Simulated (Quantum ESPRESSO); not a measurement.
# H-terminated C(111) films: ionisation potential against thickness (PBEsol, Quantum ESPRESSO)

How thick must H-terminated C(111) films be for steady band edges?

All values are computed: Quantum ESPRESSO 7.5, PBEsol, plane waves, scalar-relativistic unless marked; slabs or sheets with vacuum, the vacuum level from the planar mean of the electrostatic potential. 1×1 cells on a fixed bulk lattice, relaxed; L is the slab's thickness including one mean plane spacing.

```
L (Å)  planes  ionisation potential (eV)  affinity (eV)  gap (eV)
  3.5       4                       4.12           1.04      3.08
  5.6       6                       3.85           0.91      2.94
  7.6       8                       3.70           0.84      2.86
  9.7       ?                          ?              ?         ?
 13.8      14                       3.52           0.80      2.72
 17.9      18                       3.47           0.81      2.66
```

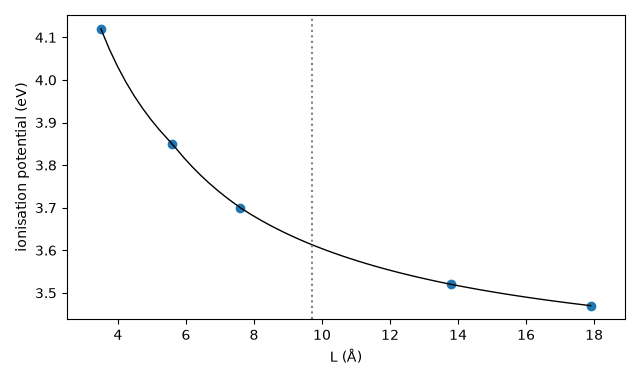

The shown rows (points), the fit (line) and the place of the withheld row (dotted).

**Fit.** The values drift one way, so interpolate between the two neighbouring rows in 1/L. The withheld thickness lies (1/7.6 − 1/9.7) / (1/7.6 − 1/13.8) = 0.48 of the way from the thinner to the thicker. The gap goes from 3.08 to 2.66 eV, closing as confinement weakens. In the thickest slab the lowest empty level (38 % in the top region, 0 % in the middle) keeps to the faces, so a surface state forms that edge.

**The withheld row.** The prediction is 3.70 + 0.48 × (3.52 − 3.70) = 3.61 eV. The run gave planes 10, ionisation potential 3.63 eV, affinity 0.80 eV, gap 2.83 eV. The miss in ionisation potential is +0.02 eV, small against the step between those rows. The mean of the shown rows would have missed by -0.10 eV.

Kohn–Sham gaps are too small, so the affinities are too large and the ionisation potentials usually too small; differences between like compounds are more trustworthy than the values.

Wall times in the study that this comes from, which may hold more runs than are used here (PBEsol, cutoff 544.2 eV), on shared hosts:

| program | run | formula | atoms | k-mesh | hardware | runs | wall time |
| --- | --- | --- | --- | --- | --- | --- | --- |
| Quantum ESPRESSO's pw.x | relaxation of atoms | HC2; HC4 | 6 to 10 | 12×12×1 | 4 MPI ranks of Arm Neoverse V2 | 2 | 36 to 92 s each |
| Quantum ESPRESSO's pw.x | SCF | HC2; HC4 | 6 to 10 | 12×12×1 | 4 MPI ranks of Arm Neoverse V2 | 2 | 11 to 21 s each |
| Quantum ESPRESSO's pp.x and average.x | post-processing | HC2; HC4 | 6 to 10 | 12×12×1 | 1 thread of Arm Neoverse V2 | 2 | 1.2 to 1.3 s each |
| Quantum ESPRESSO's pw.x | bands at fixed density | HC2; HC4 | 6 to 10 | – | 4 MPI ranks of Arm Neoverse V2 | 2 | 8.2 to 17 s each |
| Quantum ESPRESSO's pw.x | relaxation of atoms | HC3 | 8 | 12×12×1 | 4 MPI ranks of Intel Xeon Platinum 8488C (Sapphire Rapids) | 1 | 38 s |
| Quantum ESPRESSO's pw.x | SCF | HC3 | 8 | 12×12×1 | 4 MPI ranks of Intel Xeon Platinum 8488C (Sapphire Rapids) | 1 | 10 s |
| Quantum ESPRESSO's pp.x and average.x | post-processing | HC3 | 8 | 12×12×1 | 1 thread of Intel Xeon Platinum 8488C (Sapphire Rapids) | 1 | 2.7 s |
| Quantum ESPRESSO's pw.x | bands at fixed density | HC3 | 8 | – | 4 MPI ranks of Intel Xeon Platinum 8488C (Sapphire Rapids) | 1 | 8.9 s |
| Quantum ESPRESSO's pw.x | relaxation of atoms | HC5; HC7 | 12 to 16 | 12×12×1 | 4 MPI ranks of Arm Neoverse V1 | 2 | 2.9 to 5.9 min each |
| Quantum ESPRESSO's pw.x | SCF | HC5; HC7 | 12 to 16 | 12×12×1 | 4 MPI ranks of Arm Neoverse V1 | 2 | 38 to 70 s each |
| Quantum ESPRESSO's pp.x and average.x | post-processing | HC5; HC7 | 12 to 16 | 12×12×1 | 1 thread of Arm Neoverse V1 | 2 | 1.3 s each |
| Quantum ESPRESSO's pw.x | bands at fixed density | HC5; HC7 | 12 to 16 | – | 4 MPI ranks of Arm Neoverse V1 | 2 | 28 to 47 s each |
| Quantum ESPRESSO's pw.x | relaxation of atoms | HC9 | 20 | 12×12×1 | 4 MPI ranks of AMD EPYC 9B45 (Zen 5) | 1 | 2.8 min |
| Quantum ESPRESSO's pw.x | SCF | HC9 | 20 | 12×12×1 | 4 MPI ranks of AMD EPYC 9B45 (Zen 5) | 1 | 31 s |
| Quantum ESPRESSO's pp.x and average.x | post-processing | HC9 | 20 | 12×12×1 | 1 thread of AMD EPYC 9B45 (Zen 5) | 1 | 2.5 s |
| Quantum ESPRESSO's pw.x | bands at fixed density | HC9 | 20 | – | 4 MPI ranks of AMD EPYC 9B45 (Zen 5) | 1 | 21 s |

Each time is that of one step. Some steps read the files of earlier runs, which need not all be listed here.

[Logs are printed without paths, hosts, clocks, repeated set-up lines and the standing remarks that a program may print on its own settings, such as how far it seeks lower states.]
